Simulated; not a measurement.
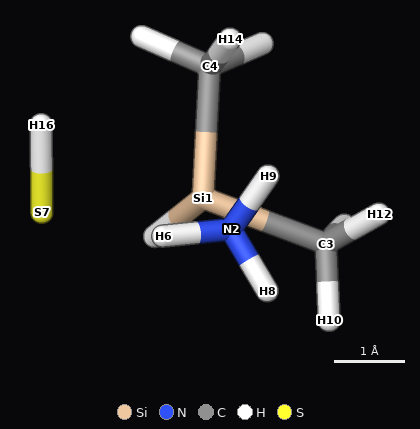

*The input geometry (stick view, seen at a tilt; atoms are numbered from 1 in the order of the input).*

Bond lengths as drawn: C–H 1.10 to 1.11 Å, C–Si 1.90 to 1.92 Å, H–N 1.03 to 1.05 Å, H–S 1.40 Å and H–Si 1.53 Å.

## Run report: C2H11NSSi, molecular dynamics (part 1 of 4)

System: C2H11NSSi.
Method: RKS LDA/6-31G.

It belongs to a series of runs on one base structure; here: dynamics from the highest image of the converged band. Figures and captions count atoms from 1; the log counts them from 0 in places.

**Output**
```
Engine: dft, aarch64-unknown-linux-gnu
Functional definition: SPW92
  exchange = slater_x
  correlation = pw_c
1091 factors; integrals over basis functions are off by at most 1.6e-4 eV
mean field evaluation 1: about -22333.7682 eV, gradient 8.4e1 eV
mean field evaluation 2: about -22310.1653 eV, gradient 1.2e2 eV
mean field evaluation 4: about -22349.8587 eV, gradient 1.0e1 eV
mean field evaluation 8: about -22350.1521 eV, gradient 1.7e-1 eV
mean field evaluation 16: about -22350.1522 eV, gradient 3.7e-5 eV
mean field -22350.15222338 eV, -821.3529447318 hartree, gradient 3.7e-5 eV, S^2 0.000000; 0 other end points of the search recorded, 0 dependent functions left out
the calculation of the forces begins
reference -22350.15225401 eV, -821.3529458576 hartree; 30, 30 occupied and 45, 45 virtual orbitals, 1091 factors
md step     0: t =     0.00 fs  T =   100.0 K  F+E_penalty+E_count = -22350.15222338 eV  E_kin = 0.180964 eV  conserved = -22349.97125938 eV  (25 SCF iters)
these checks for a lower state are left out or cut short: starts, cluster_reference, orbital_swaps, neighbouring_geometries, increment
1091 factors; integrals over basis functions are off by at most 1.6e-4 eV
mean field -22350.14601604 eV, -821.3527166162 hartree, gradient 2.6e-5 eV, S^2 0.000000; 0 other end points of the search recorded, 0 dependent functions left out
the calculation of the forces begins
reference -22350.14604666 eV, -821.3527177417 hartree; 30, 30 occupied and 45, 45 virtual orbitals, 1091 factors
md step     1: t =     0.50 fs  T =    96.6 K  F+E_penalty+E_count = -22350.14601604 eV  E_kin = 0.174876 eV  conserved = -22349.97113969 eV  (27 SCF iters)
[... from here on the SCF iterations and repeated set-up lines of each step are left out, up to the last step ...]
md step     2: t =     1.00 fs  T =    87.6 K  F+E_penalty+E_count = -22350.12940176 eV  E_kin = 0.158581 eV  conserved = -22349.97082107 eV  (27 SCF iters)
md step     3: t =     1.50 fs  T =    75.7 K  F+E_penalty+E_count = -22350.10736736 eV  E_kin = 0.136951 eV  conserved = -22349.97041627 eV  (27 SCF iters)
md step     4: t =     2.00 fs  T =    64.2 K  F+E_penalty+E_count = -22350.08623637 eV  E_kin = 0.116165 eV  conserved = -22349.97007142 eV  (27 SCF iters)
md step     5: t =     2.50 fs  T =    56.1 K  F+E_penalty+E_count = -22350.07139428 eV  E_kin = 0.101486 eV  conserved = -22349.96990814 eV  (23 SCF iters)
md step     6: t =     3.00 fs  T =    52.7 K  F+E_penalty+E_count = -22350.06540339 eV  E_kin = 0.095432 eV  conserved = -22349.96997188 eV  (22 SCF iters)
md step     7: t =     3.50 fs  T =    53.6 K  F+E_penalty+E_count = -22350.06729477 eV  E_kin = 0.097080 eV  conserved = -22349.97021519 eV  (21 SCF iters)
md step     8: t =     4.00 fs  T =    56.8 K  F+E_penalty+E_count = -22350.07328580 eV  E_kin = 0.102760 eV  conserved = -22349.97052614 eV  (28 SCF iters)
md step     9: t =     4.50 fs  T =    59.5 K  F+E_penalty+E_count = -22350.07850618 eV  E_kin = 0.107726 eV  conserved = -22349.97078047 eV  (28 SCF iters)
md step    10: t =     5.00 fs  T =    59.7 K  F+E_penalty+E_count = -22350.07894576 eV  E_kin = 0.108059 eV  conserved = -22349.97088701 eV  (28 SCF iters)
md step    11: t =     5.50 fs  T =    56.4 K  F+E_penalty+E_count = -22350.07290300 eV  E_kin = 0.102091 eV  conserved = -22349.97081222 eV  (28 SCF iters)
md step    12: t =     6.00 fs  T =    50.3 K  F+E_penalty+E_count = -22350.06152203 eV  E_kin = 0.090935 eV  conserved = -22349.97058668 eV  (27 SCF iters)
md step    13: t =     6.50 fs  T =    43.1 K  F+E_penalty+E_count = -22350.04831997 eV  E_kin = 0.078027 eV  conserved = -22349.97029296 eV  (27 SCF iters)
md step    14: t =     7.00 fs  T =    37.5 K  F+E_penalty+E_count = -22350.03788340 eV  E_kin = 0.067843 eV  conserved = -22349.97004000 eV  (22 SCF iters)
md step    15: t =     7.50 fs  T =    35.5 K  F+E_penalty+E_count = -22350.03416027 eV  E_kin = 0.064237 eV  conserved = -22349.96992321 eV  (22 SCF iters)
md step    16: t =     8.00 fs  T =    38.1 K  F+E_penalty+E_count = -22350.03897494 eV  E_kin = 0.068990 eV  conserved = -22349.96998543 eV  (22 SCF iters)
md step    17: t =     8.50 fs  T =    44.9 K  F+E_penalty+E_count = -22350.05136309 eV  E_kin = 0.081164 eV  conserved = -22349.97019957 eV  (22 SCF iters)
md step    18: t =     9.00 fs  T =    53.9 K  F+E_penalty+E_count = -22350.06798709 eV  E_kin = 0.097503 eV  conserved = -22349.97048373 eV  (27 SCF iters)
md step    19: t =     9.50 fs  T =    62.8 K  F+E_penalty+E_count = -22350.08440969 eV  E_kin = 0.113672 eV  conserved = -22349.97073720 eV  (26 SCF iters)
md step    20: t =    10.00 fs  T =    69.5 K  F+E_penalty+E_count = -22350.09666877 eV  E_kin = 0.125790 eV  conserved = -22349.97087915 eV  (27 SCF iters)
md step    21: t =    10.50 fs  T =    72.8 K  F+E_penalty+E_count = -22350.10254410 eV  E_kin = 0.131668 eV  conserved = -22349.97087614 eV  (27 SCF iters)
md step    22: t =    11.00 fs  T =    72.6 K  F+E_penalty+E_count = -22350.10208494 eV  E_kin = 0.131335 eV  conserved = -22349.97075018 eV  (27 SCF iters)
md step    23: t =    11.50 fs  T =    70.0 K  F+E_penalty+E_count = -22350.09727022 eV  E_kin = 0.126705 eV  conserved = -22349.97056518 eV  (27 SCF iters)
md step    24: t =    12.00 fs  T =    66.6 K  F+E_penalty+E_count = -22350.09100641 eV  E_kin = 0.120607 eV  conserved = -22349.97039906 eV  (27 SCF iters)
md step    25: t =    12.50 fs  T =    63.9 K  F+E_penalty+E_count = -22350.08590811 eV  E_kin = 0.115596 eV  conserved = -22349.97031229 eV  (27 SCF iters)
md step    26: t =    13.00 fs  T =    62.5 K  F+E_penalty+E_count = -22350.08334503 eV  E_kin = 0.113016 eV  conserved = -22349.97032909 eV  (27 SCF iters)
md step    27: t =    13.50 fs  T =    62.2 K  F+E_penalty+E_count = -22350.08305867 eV  E_kin = 0.112625 eV  conserved = -22349.97043380 eV  (27 SCF iters)
md step    28: t =    14.00 fs  T =    62.4 K  F+E_penalty+E_count = -22350.08341193 eV  E_kin = 0.112834 eV  conserved = -22349.97057826 eV  (28 SCF iters)
md step    29: t =    14.50 fs  T =    61.6 K  F+E_penalty+E_count = -22350.08215199 eV  E_kin = 0.111455 eV  conserved = -22349.97069722 eV  (28 SCF iters)
md step    30: t =    15.00 fs  T =    59.0 K  F+E_penalty+E_count = -22350.07742972 eV  E_kin = 0.106696 eV  conserved = -22349.97073338 eV  (28 SCF iters)
md step    31: t =    15.50 fs  T =    54.2 K  F+E_penalty+E_count = -22350.06869032 eV  E_kin = 0.098028 eV  conserved = -22349.97066195 eV  (28 SCF iters)
md step    32: t =    16.00 fs  T =    47.8 K  F+E_penalty+E_count = -22350.05703628 eV  E_kin = 0.086529 eV  conserved = -22349.97050778 eV  (28 SCF iters)
md step    33: t =    16.50 fs  T =    41.2 K  F+E_penalty+E_count = -22350.04483771 eV  E_kin = 0.074503 eV  conserved = -22349.97033493 eV  (28 SCF iters)
md step    34: t =    17.00 fs  T =    35.7 K  F+E_penalty+E_count = -22350.03474995 eV  E_kin = 0.064535 eV  conserved = -22349.97021448 eV  (29 SCF iters)
md step    35: t =    17.50 fs  T =    32.3 K  F+E_penalty+E_count = -22350.02863464 eV  E_kin = 0.058448 eV  conserved = -22349.97018665 eV  (28 SCF iters)
md step    36: t =    18.00 fs  T =    31.3 K  F+E_penalty+E_count = -22350.02694386 eV  E_kin = 0.056700 eV  conserved = -22349.97024349 eV  (28 SCF iters)
md step    37: t =    18.50 fs  T =    32.3 K  F+E_penalty+E_count = -22350.02883203 eV  E_kin = 0.058492 eV  conserved = -22349.97033986 eV  (28 SCF iters)
md step    38: t =    19.00 fs  T =    34.5 K  F+E_penalty+E_count = -22350.03283677 eV  E_kin = 0.062414 eV  conserved = -22349.97042249 eV  (26 SCF iters)
md step    39: t =    19.50 fs  T =    37.2 K  F+E_penalty+E_count = -22350.03769737 eV  E_kin = 0.067240 eV  conserved = -22349.97045687 eV  (28 SCF iters)
md step    40: t =    20.00 fs  T =    40.0 K  F+E_penalty+E_count = -22350.04288073 eV  E_kin = 0.072436 eV  conserved = -22349.97044458 eV  (28 SCF iters)
md step    41: t =    20.50 fs  T =    43.2 K  F+E_penalty+E_count = -22350.04855819 eV  E_kin = 0.078138 eV  conserved = -22349.97042067 eV  (28 SCF iters)
md step    42: t =    21.00 fs  T =    46.8 K  F+E_penalty+E_count = -22350.05507123 eV  E_kin = 0.084640 eV  conserved = -22349.97043118 eV  (28 SCF iters)
md step    43: t =    21.50 fs  T =    50.7 K  F+E_penalty+E_count = -22350.06224144 eV  E_kin = 0.091743 eV  conserved = -22349.97049843 eV  (28 SCF iters)
md step    44: t =    22.00 fs  T =    54.4 K  F+E_penalty+E_count = -22350.06904668 eV  E_kin = 0.098449 eV  conserved = -22349.97059815 eV  (28 SCF iters)
md step    45: t =    22.50 fs  T =    57.1 K  F+E_penalty+E_count = -22350.07397903 eV  E_kin = 0.103305 eV  conserved = -22349.97067428 eV  (28 SCF iters)
md step    46: t =    23.00 fs  T =    58.1 K  F+E_penalty+E_count = -22350.07587562 eV  E_kin = 0.105196 eV  conserved = -22349.97067958 eV  (28 SCF iters)
md step    47: t =    23.50 fs  T =    57.5 K  F+E_penalty+E_count = -22350.07463283 eV  E_kin = 0.104025 eV  conserved = -22349.97060770 eV  (28 SCF iters)
md step    48: t =    24.00 fs  T =    55.7 K  F+E_penalty+E_count = -22350.07132180 eV  E_kin = 0.100828 eV  conserved = -22349.97049341 eV  (28 SCF iters)
md step    49: t =    24.50 fs  T =    53.8 K  F+E_penalty+E_count = -22350.06768511 eV  E_kin = 0.097298 eV  conserved = -22349.97038674 eV  (28 SCF iters)
md step    50: t =    25.00 fs  T =    52.5 K  F+E_penalty+E_count = -22350.06537738 eV  E_kin = 0.095050 eV  conserved = -22349.97032753 eV  (28 SCF iters)
md step    51: t =    25.50 fs  T =    52.5 K  F+E_penalty+E_count = -22350.06533417 eV  E_kin = 0.095000 eV  conserved = -22349.97033427 eV  (28 SCF iters)
md step    52: t =    26.00 fs  T =    53.6 K  F+E_penalty+E_count = -22350.06744613 eV  E_kin = 0.097038 eV  conserved = -22349.97040821 eV  (28 SCF iters)
md step    53: t =    26.50 fs  T =    55.3 K  F+E_penalty+E_count = -22350.07053044 eV  E_kin = 0.099997 eV  conserved = -22349.97053330 eV  (28 SCF iters)
md step    54: t =    27.00 fs  T =    56.3 K  F+E_penalty+E_count = -22350.07259294 eV  E_kin = 0.101918 eV  conserved = -22349.97067517 eV  (28 SCF iters)
md step    55: t =    27.50 fs  T =    55.6 K  F+E_penalty+E_count = -22350.07139256 eV  E_kin = 0.100609 eV  conserved = -22349.97078342 eV  (28 SCF iters)
md step    56: t =    28.00 fs  T =    52.2 K  F+E_penalty+E_count = -22350.06524813 eV  E_kin = 0.094443 eV  conserved = -22349.97080533 eV  (28 SCF iters)
md step    57: t =    28.50 fs  T =    46.0 K  F+E_penalty+E_count = -22350.05386467 eV  E_kin = 0.083157 eV  conserved = -22349.97070747 eV  (26 SCF iters)
md step    58: t =    29.00 fs  T =    37.8 K  F+E_penalty+E_count = -22350.03884169 eV  E_kin = 0.068346 eV  conserved = -22349.97049592 eV  (28 SCF iters)
md step    59: t =    29.50 fs  T =    29.5 K  F+E_penalty+E_count = -22350.02354853 eV  E_kin = 0.053322 eV  conserved = -22349.97022699 eV  (28 SCF iters)
md step    60: t =    30.00 fs  T =    23.3 K  F+E_penalty+E_count = -22350.01221885 eV  E_kin = 0.042222 eV  conserved = -22349.96999690 eV  (22 SCF iters)
md step    61: t =    30.50 fs  T =    21.3 K  F+E_penalty+E_count = -22350.00843609 eV  E_kin = 0.038528 eV  conserved = -22349.96990810 eV  (22 SCF iters)
md step    62: t =    31.00 fs  T =    24.1 K  F+E_penalty+E_count = -22350.01356077 eV  E_kin = 0.043544 eV  conserved = -22349.97001719 eV  (21 SCF iters)
md step    63: t =    31.50 fs  T =    30.7 K  F+E_penalty+E_count = -22350.02588401 eV  E_kin = 0.055588 eV  conserved = -22349.97029613 eV  (22 SCF iters)
md step    64: t =    32.00 fs  T =    38.9 K  F+E_penalty+E_count = -22350.04107365 eV  E_kin = 0.070436 eV  conserved = -22349.97063789 eV  (27 SCF iters)
md step    65: t =    32.50 fs  T =    45.8 K  F+E_penalty+E_count = -22350.05382386 eV  E_kin = 0.082918 eV  conserved = -22349.97090591 eV  (27 SCF iters)
md step    66: t =    33.00 fs  T =    49.2 K  F+E_penalty+E_count = -22350.05996008 eV  E_kin = 0.088963 eV  conserved = -22349.97099715 eV  (28 SCF iters)
md step    67: t =    33.50 fs  T =    48.2 K  F+E_penalty+E_count = -22350.05804307 eV  E_kin = 0.087160 eV  conserved = -22349.97088304 eV  (28 SCF iters)
md step    68: t =    34.00 fs  T =    43.8 K  F+E_penalty+E_count = -22350.04982528 eV  E_kin = 0.079209 eV  conserved = -22349.97061599 eV  (28 SCF iters)
md step    69: t =    34.50 fs  T =    38.2 K  F+E_penalty+E_count = -22350.03944497 eV  E_kin = 0.069139 eV  conserved = -22349.97030550 eV  (28 SCF iters)
md step    70: t =    35.00 fs  T =    34.1 K  F+E_penalty+E_count = -22350.03172690 eV  E_kin = 0.061653 eV  conserved = -22349.97007398 eV  (22 SCF iters)
md step    71: t =    35.50 fs  T =    33.3 K  F+E_penalty+E_count = -22350.03027290 eV  E_kin = 0.060264 eV  conserved = -22349.97000937 eV  (21 SCF iters)
md step    72: t =    36.00 fs  T =    36.4 K  F+E_penalty+E_count = -22350.03608788 eV  E_kin = 0.065956 eV  conserved = -22349.97013187 eV  (21 SCF iters)
md step    73: t =    36.50 fs  T =    42.5 K  F+E_penalty+E_count = -22350.04725710 eV  E_kin = 0.076867 eV  conserved = -22349.97038983 eV  (22 SCF iters)
md step    74: t =    37.00 fs  T =    49.2 K  F+E_penalty+E_count = -22350.05974037 eV  E_kin = 0.089055 eV  conserved = -22349.97068494 eV  (29 SCF iters)
md step    75: t =    37.50 fs  T =    54.2 K  F+E_penalty+E_count = -22350.06890607 eV  E_kin = 0.097995 eV  conserved = -22349.97091061 eV  (28 SCF iters)
md step    76: t =    38.00 fs  T =    55.4 K  F+E_penalty+E_count = -22350.07121420 eV  E_kin = 0.100228 eV  conserved = -22349.97098585 eV  (28 SCF iters)
md step    77: t =    38.50 fs  T =    52.3 K  F+E_penalty+E_count = -22350.06550044 eV  E_kin = 0.094622 eV  conserved = -22349.97087857 eV  (28 SCF iters)
md step    78: t =    39.00 fs  T =    45.8 K  F+E_penalty+E_count = -22350.05347498 eV  E_kin = 0.082856 eV  conserved = -22349.97061920 eV  (25 SCF iters)
md step    79: t =    39.50 fs  T =    38.1 K  F+E_penalty+E_count = -22350.03922582 eV  E_kin = 0.068927 eV  conserved = -22349.97029870 eV  (28 SCF iters)
md step    80: t =    40.00 fs  T =    31.9 K  F+E_penalty+E_count = -22350.02776970 eV  E_kin = 0.057726 eV  conserved = -22349.97004397 eV  (22 SCF iters)
md step    81: t =    40.50 fs  T =    29.3 K  F+E_penalty+E_count = -22350.02307659 eV  E_kin = 0.053112 eV  conserved = -22349.96996413 eV  (22 SCF iters)
md step    82: t =    41.00 fs  T =    31.1 K  F+E_penalty+E_count = -22350.02639333 eV  E_kin = 0.056299 eV  conserved = -22349.97009427 eV  (22 SCF iters)
md step    83: t =    41.50 fs  T =    36.1 K  F+E_penalty+E_count = -22350.03570996 eV  E_kin = 0.065335 eV  conserved = -22349.97037480 eV  (22 SCF iters)
md step    84: t =    42.00 fs  T =    42.0 K  F+E_penalty+E_count = -22350.04667325 eV  E_kin = 0.075990 eV  conserved = -22349.97068313 eV  (28 SCF iters)
md step    85: t =    42.50 fs  T =    46.2 K  F+E_penalty+E_count = -22350.05447512 eV  E_kin = 0.083581 eV  conserved = -22349.97089431 eV  (27 SCF iters)
md step    86: t =    43.00 fs  T =    46.9 K  F+E_penalty+E_count = -22350.05580227 eV  E_kin = 0.084871 eV  conserved = -22349.97093163 eV  (27 SCF iters)
md step    87: t =    43.50 fs  T =    43.8 K  F+E_penalty+E_count = -22350.05005333 eV  E_kin = 0.079265 eV  conserved = -22349.97078835 eV  (28 SCF iters)
md step    88: t =    44.00 fs  T =    38.1 K  F+E_penalty+E_count = -22350.03946012 eV  E_kin = 0.068937 eV  conserved = -22349.97052286 eV  (28 SCF iters)
md step    89: t =    44.50 fs  T =    32.0 K  F+E_penalty+E_count = -22350.02817400 eV  E_kin = 0.057938 eV  conserved = -22349.97023632 eV  (28 SCF iters)
md step    90: t =    45.00 fs  T =    28.0 K  F+E_penalty+E_count = -22350.02068025 eV  E_kin = 0.050644 eV  conserved = -22349.97003611 eV  (22 SCF iters)
md step    91: t =    45.50 fs  T =    27.7 K  F+E_penalty+E_count = -22350.02011225 eV  E_kin = 0.050115 eV  conserved = -22349.96999703 eV  (22 SCF iters)
md step    92: t =    46.00 fs  T =    31.5 K  F+E_penalty+E_count = -22350.02708401 eV  E_kin = 0.056952 eV  conserved = -22349.97013176 eV  (22 SCF iters)
md step    93: t =    46.50 fs  T =    38.2 K  F+E_penalty+E_count = -22350.03948932 eV  E_kin = 0.069101 eV  conserved = -22349.97038784 eV  (22 SCF iters)
md step    94: t =    47.00 fs  T =    45.7 K  F+E_penalty+E_count = -22350.05332451 eV  E_kin = 0.082656 eV  conserved = -22349.97066842 eV  (27 SCF iters)
md step    95: t =    47.50 fs  T =    51.6 K  F+E_penalty+E_count = -22350.06419428 eV  E_kin = 0.093323 eV  conserved = -22349.97087150 eV  (26 SCF iters)
md step    96: t =    48.00 fs  T =    54.1 K  F+E_penalty+E_count = -22350.06891350 eV  E_kin = 0.097988 eV  conserved = -22349.97092543 eV  (26 SCF iters)
md step    97: t =    48.50 fs  T =    52.9 K  F+E_penalty+E_count = -22350.06663056 eV  E_kin = 0.095816 eV  conserved = -22349.97081422 eV  (27 SCF iters)
md step    98: t =    49.00 fs  T =    48.9 K  F+E_penalty+E_count = -22350.05906897 eV  E_kin = 0.088483 eV  conserved = -22349.97058582 eV  (27 SCF iters)
md step    99: t =    49.50 fs  T =    43.9 K  F+E_penalty+E_count = -22350.04977203 eV  E_kin = 0.079436 eV  conserved = -22349.97033598 eV  (28 SCF iters)
md step   100: t =    50.00 fs  T =    40.0 K  F+E_penalty+E_count = -22350.04261837 eV  E_kin = 0.072452 eV  conserved = -22349.97016649 eV  (28 SCF iters)
md step   101: t =    50.50 fs  T =    38.7 K  F+E_penalty+E_count = -22350.04024906 eV  E_kin = 0.070112 eV  conserved = -22349.97013745 eV  (22 SCF iters)
md step   102: t =    51.00 fs  T =    40.3 K  F+E_penalty+E_count = -22350.04314070 eV  E_kin = 0.072901 eV  conserved = -22349.97023981 eV  (22 SCF iters)
md step   103: t =    51.50 fs  T =    43.8 K  F+E_penalty+E_count = -22350.04972597 eV  E_kin = 0.079317 eV  conserved = -22349.97040936 eV  (28 SCF iters)
md step   104: t =    52.00 fs  T =    48.0 K  F+E_penalty+E_count = -22350.05736783 eV  E_kin = 0.086802 eV  conserved = -22349.97056633 eV  (28 SCF iters)
md step   105: t =    52.50 fs  T =    51.4 K  F+E_penalty+E_count = -22350.06359083 eV  E_kin = 0.092937 eV  conserved = -22349.97065413 eV  (28 SCF iters)
md step   106: t =    53.00 fs  T =    53.2 K  F+E_penalty+E_count = -22350.06697656 eV  E_kin = 0.096319 eV  conserved = -22349.97065783 eV  (28 SCF iters)
md step   107: t =    53.50 fs  T =    53.5 K  F+E_penalty+E_count = -22350.06742133 eV  E_kin = 0.096821 eV  conserved = -22349.97060052 eV  (28 SCF iters)
md step   108: t =    54.00 fs  T =    52.6 K  F+E_penalty+E_count = -22350.06579453 eV  E_kin = 0.095269 eV  conserved = -22349.97052514 eV  (28 SCF iters)
md step   109: t =    54.50 fs  T =    51.3 K  F+E_penalty+E_count = -22350.06328338 eV  E_kin = 0.092814 eV  conserved = -22349.97046890 eV  (28 SCF iters)
md step   110: t =    55.00 fs  T =    49.9 K  F+E_penalty+E_count = -22350.06080576 eV  E_kin = 0.090359 eV  conserved = -22349.97044716 eV  (28 SCF iters)
md step   111: t =    55.50 fs  T =    48.8 K  F+E_penalty+E_count = -22350.05874883 eV  E_kin = 0.088295 eV  conserved = -22349.97045400 eV  (28 SCF iters)
md step   112: t =    56.00 fs  T =    47.8 K  F+E_penalty+E_count = -22350.05703830 eV  E_kin = 0.086564 eV  conserved = -22349.97047466 eV  (28 SCF iters)
md step   113: t =    56.50 fs  T =    46.9 K  F+E_penalty+E_count = -22350.05536157 eV  E_kin = 0.084866 eV  conserved = -22349.97049589 eV  (28 SCF iters)
md step   114: t =    57.00 fs  T =    45.8 K  F+E_penalty+E_count = -22350.05339300 eV  E_kin = 0.082887 eV  conserved = -22349.97050589 eV  (28 SCF iters)
md step   115: t =    57.50 fs  T =    44.5 K  F+E_penalty+E_count = -22350.05100104 eV  E_kin = 0.080509 eV  conserved = -22349.97049163 eV  (27 SCF iters)
```

Timing: the LDA/6-31G dynamics run behind this (16 atoms in its input) took 5.6 min of wall time on 2 threads of Arm Neoverse V2, with a peak memory of 0.14 GiB. Launch command: `dft run input.yaml --threads 2 --pin off --max-ram 3072MiB --backend cpu --events-out ev --progress --plain --runs-dir out`. The host was shared with other jobs. The program was a development build.
